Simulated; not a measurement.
# States layer by layer in 1T-ZrSSe under 1T-CdCl₂

The density of states of 1T-ZrSSe under 1T-CdCl₂, projected onto the atoms of each layer (PBE-D3(BJ), 12 × 12 k-points in the plane). Symbols along the top name the layers, the dashed line is the valence edge. The brightest or darkest 1 % of values share one colour.

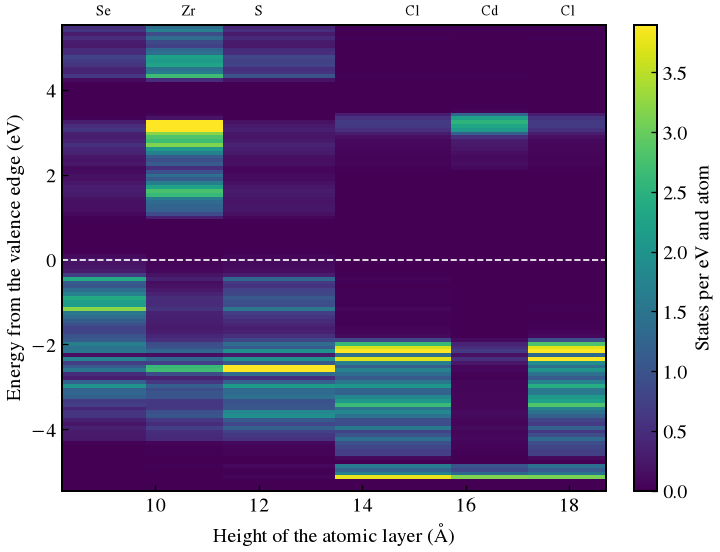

The lower sheet, 1T-ZrSSe, has hardly any states from −0.3 to 1.1 eV, the upper one, 1T-CdCl₂, from −1.9 to 2.9 eV. The gap of 1T-ZrSSe lies inside that of 1T-CdCl₂, so electrons and holes both gather in 1T-ZrSSe: a straddling (type-I) alignment. Both sheets share one cell in the plane, so at least one of them is strained.

Values given without a source come from calculations.

The run (SCF, bands and DOS, PBE-D3(BJ), ZrCdSeSCl2, 6 atoms, k-mesh 12×12×1, cutoff 420 eV) took 56 s on 2 threads of Intel Xeon at 2.50GHz (Skylake/Cascade Lake), shared host.
